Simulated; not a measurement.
# Structural relaxation of random alloy of the zinc-blende GaP-GaAs line, x = 0.75 (64 atoms), part 2 of 3

Wanted: the relaxed structure of random alloy of the zinc-blende GaP-GaAs line, x = 0.75 (64 atoms) and its electronic structure.

Kohn-Sham DFT, PBE, PAW (set soft_2), plane waves.

The cell: 32 Ga, 8 P and 24 As. The host structure and its lattice constant were typed by rule, without a check against the phase diagram. Only the Γ point is sampled in the main run, in a cell whose shortest periodic width is 11 Å.

So far. Step 3 (Cell and atoms relaxed): The relaxation changed the energy by -13.6 meV/atom, and atoms moved by 0.058 Å r.m.s., 0.11 Å at most.

### 4. Structure statistics after relaxation

Bonds before and after, by the cutoffs listed below:

| pair | bonds before | bonds after | mean before (Å) | mean after (Å) | spread before (Å) | spread after (Å) |
| --- | --- | --- | --- | --- | --- | --- |
| Ga-As | 96 | 96 | 2.464 | 2.481 | 0.028 | 0.007 |
| Ga-P | 32 | 32 | 2.465 | 2.410 | 0.023 | 0.008 |

Density 4.83 g/cm³, 23.00 Å³ an atom.

g(r), total and by pair (bins of 0.2 Å):

| r (Å) | total | Ga-Ga | Ga-As | Ga-P | As-As | As-P | P-P |
| --- | --- | --- | --- | --- | --- | --- | --- |
| 2.30 | 0.10 | 0.00 | 0.00 | 0.81 | 0.00 | 0.00 | 0.00 |
| 2.50 | 5.95 | 0.00 | 11.95 | 11.65 | 0.00 | 0.00 | 0.00 |
| 2.70 | 0.00 | 0.00 | 0.00 | 0.00 | 0.00 | 0.00 | 0.00 |
| 2.90 | 0.00 | 0.00 | 0.00 | 0.00 | 0.00 | 0.00 | 0.00 |
| 3.10 | 0.00 | 0.00 | 0.00 | 0.00 | 0.00 | 0.00 | 0.00 |
| 3.30 | 0.00 | 0.00 | 0.00 | 0.00 | 0.00 | 0.00 | 0.00 |
| 3.50 | 0.00 | 0.00 | 0.00 | 0.00 | 0.00 | 0.00 | 0.00 |
| 3.70 | 0.00 | 0.00 | 0.00 | 0.00 | 0.00 | 0.00 | 0.00 |
| 3.90 | 1.55 | 3.68 | 0.00 | 0.00 | 1.16 | 4.05 | 5.80 |
| 4.10 | 5.25 | 9.90 | 0.00 | 0.00 | 12.10 | 10.35 | 5.65 |
| 4.30 | 0.00 | 0.00 | 0.00 | 0.00 | 0.00 | 0.00 | 0.00 |
| 4.50 | 0.00 | 0.00 | 0.00 | 0.00 | 0.00 | 0.00 | 0.00 |
| 4.70 | 4.78 | 0.00 | 9.64 | 9.37 | 0.00 | 0.00 | 0.00 |
| 4.90 | 0.16 | 0.00 | 0.26 | 0.49 | 0.00 | 0.00 | 0.00 |
| 5.10 | 0.00 | 0.00 | 0.00 | 0.00 | 0.00 | 0.00 | 0.00 |
| 5.30 | 0.00 | 0.00 | 0.00 | 0.00 | 0.00 | 0.00 | 0.00 |
| 5.50 | 0.03 | 0.11 | 0.00 | 0.00 | 0.00 | 0.00 | 0.00 |
| 5.70 | 1.67 | 3.29 | 0.00 | 0.00 | 3.40 | 3.40 | 3.40 |
| 5.90 | 0.00 | 0.00 | 0.00 | 0.00 | 0.00 | 0.00 | 0.00 |
| 6.10 | 1.21 | 0.00 | 2.24 | 2.96 | 0.00 | 0.00 | 0.00 |
| 6.30 | 1.65 | 0.00 | 3.47 | 2.77 | 0.00 | 0.00 | 0.00 |
| 6.50 | 0.00 | 0.00 | 0.00 | 0.00 | 0.00 | 0.00 | 0.00 |
| 6.70 | 0.00 | 0.00 | 0.00 | 0.00 | 0.00 | 0.00 | 0.00 |
| 6.90 | 3.71 | 6.74 | 0.00 | 0.00 | 8.25 | 7.90 | 9.05 |
| 7.10 | 0.81 | 2.34 | 0.00 | 0.00 | 0.91 | 0.93 | 0.74 |
| 7.30 | 1.70 | 0.00 | 3.34 | 3.55 | 0.00 | 0.00 | 0.00 |
| 7.50 | 0.99 | 0.00 | 2.03 | 1.81 | 0.00 | 0.00 | 0.00 |
| 7.70 | 0.00 | 0.00 | 0.00 | 0.00 | 0.00 | 0.00 | 0.00 |

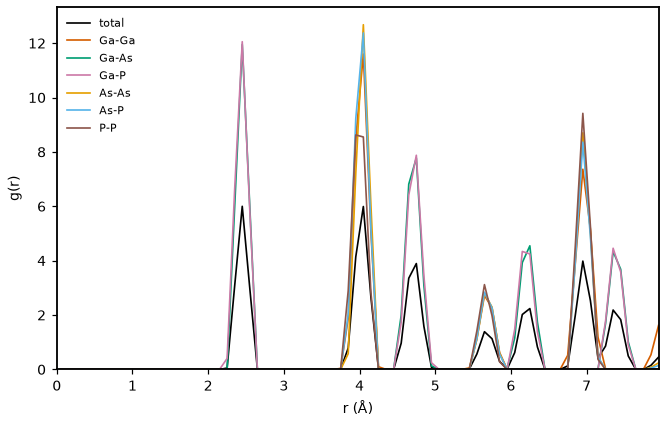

Pair distribution functions, lightly smoothed.

Bonds by pair of elements; cutoffs follow the first minimum of g(r), held within bounds set by covalent radii, and pairs that aren't listed don't count as bonded:

| pair A-B | cutoff (Å) | bonds | mean length (Å) | spread (Å) | shortest (Å) | B about A | A about B |
| --- | --- | --- | --- | --- | --- | --- | --- |
| Ga-As | 2.88 | 96 | 2.48 | 0.007 | 2.46 | 3 | 4 |
| Ga-P | 2.83 | 32 | 2.41 | 0.008 | 2.40 | 1 | 4 |

How many atoms have how many bonded neighbours:

| element | mean | 4 |
| --- | --- | --- |
| As | 4 | 24 |
| Ga | 4 | 32 |
| P | 4 | 8 |

Bond angles (no mean is given where the spread exceeds 20°):

| angle | count | mean (°) | spread (°) |
| --- | --- | --- | --- |
| Ga-As-Ga | 144 | 110 | 0.9 |
| As-Ga-As | 106 | 109 | 0.9 |
| As-Ga-P | 76 | 110 | 1 |
| Ga-P-Ga | 48 | 110 | 0.9 |
| P-Ga-P | 10 | 111 | 0.8 |

Rings of the network by King's shortest-path rule, up to 12 atoms, one path for each pair of neighbours; H, halogens, alkali and alkaline-earth atoms are left out, and the last column divides by all other atoms, bonded or not:

| ring size (atoms) | rings | per network atom |
| --- | --- | --- |
| 6 | 126 | 1.97 |

First main peaks of g(r), for some of the pairs, lie near 4.02 Å (Ga-Ga), 2.48 Å (Ga-As), 2.42 Å (Ga-P), 4.03 Å (As-As), 4.01 Å (As-P) and 4.00 Å (P-P). With the cutoffs above, all As atoms have 4, all Ga atoms have 4 and all P atoms have 4 bonded neighbours. The Ga-As-Ga angle averages 110° with a spread of 0.9°. All rings counted have 6 atoms.

### 5. Single point at the relaxed geometry

One more single point at the end of the walk gives the fuller output and checks the residual forces.

Contents of input.yaml:

```yaml
crystal:
  lattice:
    - [11.37475, -8.0e-05, -0.00075]
    - [-8.0e-05, 11.37585, -9.0e-05]
    - [-0.00075, -9.0e-05, 11.37428]
  atoms:
    - { symbol: Ga, position: [0.00391, 0.00307, 0.00383] }
    - { symbol: P, position: [0.12756, 0.125, 0.12503] }
    - { symbol: Ga, position: [0.00335, 0.24653, 0.24638] }
    - { symbol: As, position: [0.12645, 0.37319, 0.37385] }
    [... 54 atom lines left out ...]
    - { symbol: Ga, position: [0.49569, 0.747, 0.75343] }
    - { symbol: As, position: [0.62282, 0.87427, 0.87621] }
    - { symbol: Ga, position: [0.74943, 0.4997, 0.75016] }
    - { symbol: As, position: [0.8742, 0.62535, 0.87619] }
    - { symbol: Ga, position: [0.74694, 0.75392, 0.49717] }
    - { symbol: As, position: [0.87619, 0.87623, 0.62312] }
kpoints:
  mp_grid: { grid: [1, 1, 1] }
hamiltonian:
  xc: pbe
scf:
  occupations: { method: fermi_dirac, width: 0.025 }
output:
  forces: true
  stress: true
  populations: true
  dos:
    method: { smearing: { sigma: 0.08 } }
    de: 0.05
    projected: { site_lists: { As: [As], Ga: [Ga], P: [P] } }
  eigenvalues: true
  write_density: true
  write_potential: true
  volumetric_format: npy
```

Run with:

```console
dft run input.yaml --threads 4 --pin off --max-ram 8192MiB --backend cpu --events-out ev --progress --plain --runs-dir out
```

Numbers of over 12 decimals in the logs are rounded to 6 here.

The log of the run:

```text
[...]
Crystal: 64 atoms, lattice volume = 1471.803 Å³
Basis set: ecut = 420 eV, 28671 PW (Γ), exchange–correlation on 160×160×160 points (8 copies of the dense FFT grid, shifted against one another)
Bands: 490, of which v1, the nominal top of the filled ones, is band 408 counted from 1 (407 counted from 0)
Symmetry: 1 space group operations
[...]
k-points: 1
[...]
SCF iter   1: F=—  HF=-243666.979470 eV  |F-HF|=—  |Δ(HF+E_count)|=         —  Δρ=1.92e-3  dr2=3.27e-2  ethr=1.77e-3  ⟨swp⟩=6.0  Hψ=1642  notcnv=0  defer=63
[...]
SCF iter   9: F=-243666.938087 eV  HF=-243666.938087 eV  |F-HF|=6.02e-9  |Δ(HF+E_count)|=   3.38e-9  Δρ=8.20e-7  dr2=9.40e-9  ethr=1.23e-11  ⟨swp⟩=18.0  Hψ=3822  notcnv=0
SCF 1 converged in 9 iterations: F = -243666.938087 eV  dr2 = 9.40e-9
[...]
SCF converged after 9 iterations
Free energy (F): -243666.938087 eV
[...]
Internal energy: -243666.937920 eV  (E = F + TS)
E sigma→0 (E₀):  -243666.938003 eV
Entropy (-TS):   -0.000167 eV (-0.003 meV/atom)
Fermi energy:    7.656518 eV
[...]
--- Forces (eV/Å), atoms counted from 1 ---
  atom   1  Ga    -0.00229816    -0.00372777    -0.00129143
  atom   2  P     -0.00208574     0.00518104     0.00508209
  atom   3  Ga     0.00312568    -0.00225164    -0.00023717
  atom   4  As    -0.00187354     0.00238708     0.00048965
  atom   5  Ga     0.00117813     0.00712013     0.00174469
  atom   6  As    -0.00166106    -0.00414613     0.00223582
  atom   7  Ga     0.00590950    -0.00522252     0.00219709
  atom   8  P      0.00268091     0.00400578     0.00382161
  atom   9  Ga     0.00261547     0.00240010    -0.01261340
  atom  10  P      0.00776884    -0.00079642    -0.00030927
  atom  11  Ga     0.00275229    -0.00401465    -0.00255526
  atom  12  As    -0.00422137     0.00590202    -0.00113577
  atom  13  Ga    -0.00345524    -0.00163893    -0.00326704
  atom  14  P      0.00103521     0.00706478     0.00146414
[...]
atom  63  Ga    -0.00548319     0.00647846    -0.01105199
  atom  64  As     0.00051102    -0.00246250    -0.00042895
  max |Σ_I F_I| component: 4.67e-7 eV/Å
--- Stress (GPa, compression-positive) ---
        0.003319      -0.000496       0.005106
       -0.000496      -0.007532       0.000493
        0.005106       0.000493      -0.005109
  P = ⅓ Tr σ = -0.0031 GPa (-0.031 kbar)
--- Band table (eV) ---
[...]
--- Löwdin populations: 64 sites ---
  site symbol       q [e]
     0     Ga     12.9167
     1      P      5.0318
     2     Ga     12.9172
[...]
63     As     15.0442
  spilling = 0.001609 (of n_electrons = 816.000000)
```

Wall time 35 s (4 threads of Arm Neoverse V2, shared host); peak memory 2.2 GiB; 2.3 min of CPU time.

Numbers from this run:

```yaml
free_energy: -243666.9381 eV
free_energy_per_atom: -3807.2959 eV/atom
scf_cycles: 9
pressure: -0.003108 GPa
r_m_s_force_component: 0.00416 eV/Å
longest_force: 0.01393 eV/Å
fermi_energy: 7.657 eV
spacing_of_highest_filled_and_lowest_empty_level: 0.4583 eV
spilling_of_the_projection: 0.001609
```

Löwdin charges by element (they lack the spilled electrons, 0.021 e an atom on average):

| element | coordination | atoms | mean charge (e) | spread | least | most |
| --- | --- | --- | --- | --- | --- | --- |
| As | all | 24 | -0.0453 | 0.001 | -0.0471 | -0.043 |
| Ga | all | 32 | 0.0826 | 0.0026 | 0.0787 | 0.0905 |
| P | all | 8 | -0.0304 | 0.0011 | -0.032 | -0.0288 |

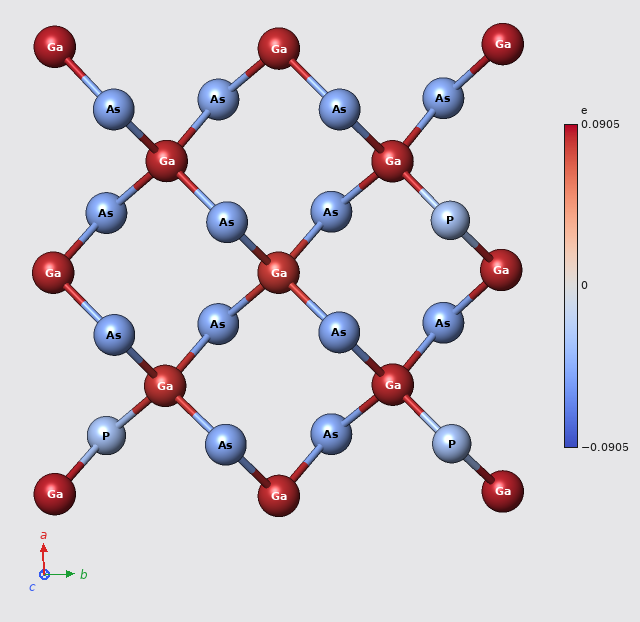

Atoms coloured by Löwdin charge. Drawn is a slice 5 Å thick, seen along the normal of the ab plane.

Density of states as counts of states in windows of 1 eV (from the Fermi level), total and the larger projections:

| from (eV) | to (eV) | total | As p | Ga p | Ga s | P p | As s |
| --- | --- | --- | --- | --- | --- | --- | --- |
| -14 | -13 | 0.0 | 0.0 | 0.0 | 0.0 | 0.0 | 0.0 |
| -13 | -12 | 2.0 | 0.0 | 0.0 | 0.8 | 0.0 | 0.9 |
| -12 | -11 | 31.0 | 0.8 | 6.3 | 5.4 | 0.3 | 15.6 |
| -11 | -10 | 29.5 | 0.3 | 7.0 | 2.2 | 0.1 | 12.8 |
| -10 | -9 | 1.5 | 0.0 | 0.4 | 0.0 | 0.0 | 0.4 |
| -9 | -8 | 0.0 | 0.0 | 0.0 | 0.0 | 0.0 | 0.0 |
| -8 | -7 | 0.3 | 0.1 | 0.0 | 0.1 | 0.0 | 0.0 |
| -7 | -6 | 25.7 | 8.0 | 1.5 | 12.7 | 3.1 | 0.2 |
| -6 | -5 | 24.0 | 7.1 | 2.2 | 9.0 | 2.7 | 2.0 |
| -5 | -4 | 12.0 | 3.5 | 0.4 | 4.0 | 1.6 | 1.7 |
| -4 | -3 | 48.0 | 20.5 | 17.7 | 1.2 | 7.8 | 0.3 |
| -3 | -2 | 13.8 | 6.5 | 4.6 | 0.0 | 2.6 | 0.0 |
| -2 | -1 | 62.2 | 34.6 | 17.0 | 0.0 | 10.0 | 0.0 |
| -1 | 0 | 6.0 | 4.1 | 0.7 | 0.0 | 1.1 | 0.0 |
| 0 | 1 | 10.0 | 0.6 | 1.9 | 4.1 | 0.3 | 2.0 |
| 1 | 2 | 24.0 | 4.1 | 9.0 | 5.2 | 1.4 | 1.4 |
| 2 | 3 | 32.1 | 6.2 | 10.5 | 6.5 | 2.2 | 2.9 |
| 3 | 4 | 10.1 | 1.3 | 6.1 | 0.6 | 0.5 | 0.4 |
| 4 | 5 | 41.2 | 10.5 | 15.6 | 4.4 | 3.6 | 0.2 |

Between -26 and -14 eV lie 320 more states.

The stored curve holds about 576 of the 816 electrons; the rest, give or take the few that broadening carries across the Fermi level, lie in deeper levels below its range.

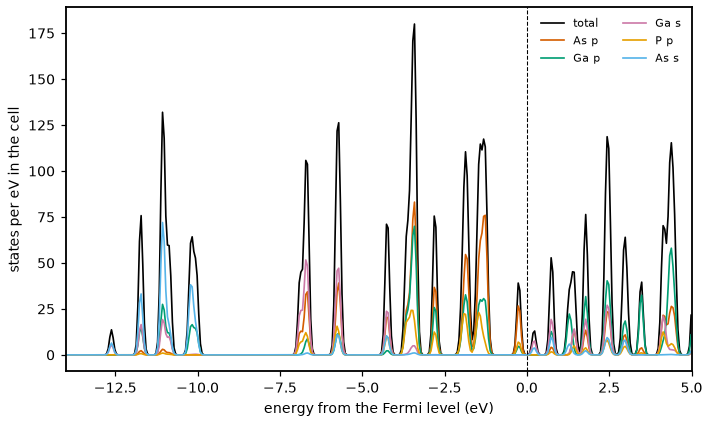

Total and projected density of states, with the broadening of the input.

The levels nearest the highest filled one (over half full), pooled over k-points and spins:

| level less the highest filled one (eV) | occupation |
| --- | --- |
| -1.01 | 2 |
| -0.982 | 2 |
| -0.965 | 2 |
| -0.0098 | 2 |
| -0.0071 | 2 |
| 0 | 2 |
| 0.458 | 0 |
| 0.981 | 0 |
| 0.992 | 0 |
| 0.995 | 0 |
| 0.996 | 0 |
| 1.49 | 0 |

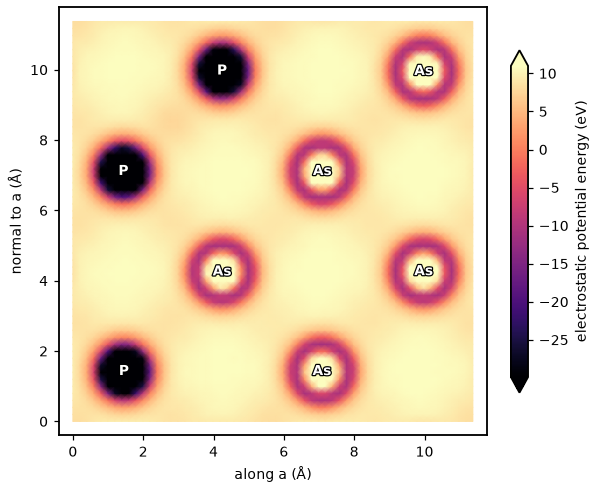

Electrostatic potential energy in the ac plane at fractional y = 0.123, with atoms of P and As within 0.2 Å of it. With pseudopotentials it is smooth inside the atoms' cores, unlike the true potential.

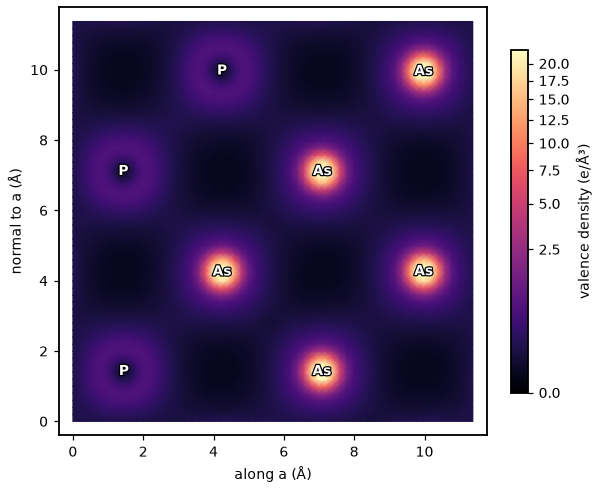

Valence density in the ac plane at fractional y = 0.123, with atoms of P and As within 0.2 Å of it. It is the smooth field of the valence electrons, not physical close to the nuclei. The colour scale is stretched toward low values.

Mean Löwdin charges: As -0.05, Ga +0.08, P -0.03 e. Charges this small depend on the projection, at times even in sign. The largest share in the top eV of filled states is As p (69 % of the projected weight), and in the lowest eV of empty states Ga s (40 % of the projected weight).

Local excerpt of 8 atoms (numbers count through the whole input) about P8, one of the 8 P atoms; x, y, z are measured from there.

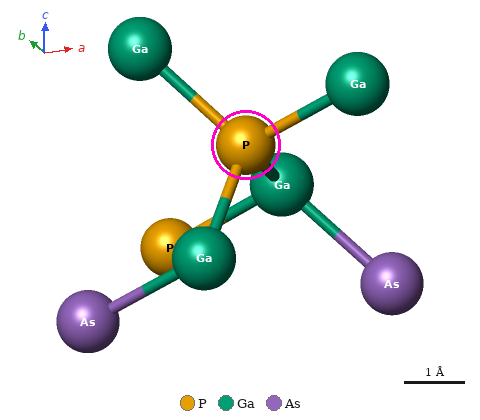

The atoms of the table, within 4.0 Å (arrows a, b, c point along x, y, z); some may hide others; the central atom is ringed.

| atom | x | y | z | distance (Å) | bonds | Löwdin charge (e) |
| --- | --- | --- | --- | --- | --- | --- |
| P8 | 0.00 | 0.00 | 0.00 | 0.00 | 4 | -0.03 |
| Ga35 | 1.37 | -1.38 | 1.40 | 2.40 | 4 | 0.08 |
| Ga21 | -1.37 | 1.38 | 1.41 | 2.40 | 4 | 0.08 |
| Ga7 | -1.38 | -1.45 | -1.36 | 2.42 | 4 | 0.09 |
| Ga49 | 1.38 | 1.46 | -1.36 | 2.42 | 4 | 0.09 |
| As44 | 2.81 | 0.01 | -2.80 | 3.96 | 4 | -0.05 |
| As12 | -2.81 | -0.02 | -2.81 | 3.97 | 4 | -0.05 |
| P30 | 0.01 | 2.84 | -2.79 | 3.98 | 4 | -0.03 |

The column of bonds counts only the pairs Ga-As within 2.88 Å, Ga-P within 2.83 Å; other neighbours, such as metal atoms beside each other in a compound, aren't counted, and periodic images can show an atom twice.

### 6. K-mesh 2×2×2

A denser mesh tests the sampling of the Brillouin zone.

input.yaml, as its differences from that of step 5:

```diff
@@ -8,3 +8,3 @@
 kpoints:
-  mp_grid: { grid: [1, 1, 1] }
+  mp_grid: { grid: [2, 2, 2] }
 hamiltonian:
@@ -22,4 +22 @@
   eigenvalues: true
-  write_density: true
-  write_potential: true
-  volumetric_format: npy
```

The log of the run:

```text
[...]
Crystal: 64 atoms, lattice volume = 1471.803 Å³
Basis set: ecut = 420 eV, 28671 PW (Γ), exchange–correlation on 160×160×160 points (8 copies of the dense FFT grid, shifted against one another)
Bands: 490, of which v1, the nominal top of the filled ones, is band 408 counted from 1 (407 counted from 0)
Symmetry: 1 space group operations
[...]
k-points: 8
[...]
SCF iter   1: F=—  HF=-243672.708659 eV  |F-HF|=—  |Δ(HF+E_count)|=         —  Δρ=1.66e-3  dr2=7.17e-2  ethr=1.77e-3  ⟨swp⟩=6.1  Hψ=14385  notcnv=0  defer=231
[...]
SCF iter   7: F=—  HF=-243672.656849 eV  |F-HF|=—  |Δ(HF+E_count)|=   3.07e-6  Δρ=5.32e-6  dr2=8.10e-7  ethr=9.64e-10  ⟨swp⟩=3.0  Hψ=6863  notcnv=0  defer=569
SCF iter   8: F=-243672.656850 eV  HF=-243672.656850 eV  |F-HF|=1.50e-8  |Δ(HF+E_count)|=   8.90e-7  Δρ=1.58e-6  dr2=4.00e-8  ethr=1.23e-11  ⟨swp⟩=11.8  Hψ=22624  notcnv=0
SCF 1 converged in 8 iterations: F = -243672.656850 eV  dr2 = 4.00e-8
[...]
SCF converged after 8 iterations
Free energy (F): -243672.656850 eV
[...]
Internal energy: -243672.656834 eV  (E = F + TS)
E sigma→0 (E₀):  -243672.656842 eV
Entropy (-TS):   -0.000016 eV (-0.000 meV/atom)
Fermi energy:    7.613740 eV
[...]
Σ components = -243672.656850   (vs F -243672.656850, Δ=0.00e0)
--- Forces (eV/Å), atoms counted from 1 ---
  atom   1  Ga     0.01010381     0.00899242     0.01746880
  atom   2  P     -0.00687885     0.00803328     0.00633446
  atom   3  Ga     0.01463695    -0.01696245    -0.01876731
  atom   4  As    -0.00364883     0.00857309     0.00522723
[...]
atom  64  As    -0.00322387    -0.00529958    -0.00221586
  max |Σ_I F_I| component: 3.44e-6 eV/Å
--- Stress (GPa, compression-positive) ---
       -0.161103      -0.000023       0.005733
       -0.000023      -0.174386       0.001256
        0.005733       0.001256      -0.170664
  P = ⅓ Tr σ = -0.1687 GPa (-1.687 kbar)
--- Band table (eV; the first three rows and the last of 8) ---
[...]
--- Löwdin populations: 64 sites ---
  site symbol       q [e]
     0     Ga     12.9404
     1      P      5.0089
     2     Ga     12.9411
[...]
63     As     15.0184
  spilling = 0.001665 (of n_electrons = 816.000000)
```

Elapsed: 6.5 min, on 4 threads; peak memory 6.3 GiB; 22 min of CPU time.

The program notes that it cut back its work space to fit the memory limit.

Geometry and reference: those of the single point at the relaxed geometry.

Forces differ from those of the single point at the relaxed geometry by 10 meV/Å r.m.s.; the energy by -89 meV/atom, the pressure by -0.17 GPa and the gap by +0.015 eV. It took 6.5 min and 8 cycles; the reference's time can't be set against it, since the two runs asked for unlike analyses.

[end of part 2 of 3]

[Logs are printed without paths, hosts, clocks, repeated set-up lines and the standing remarks that a program may print on its own settings, such as how far it seeks lower states.]

[Hosts, paths, dates, database ids (printed as entryN), source tags and the programs' standing remarks are cut or masked in the printed files.]
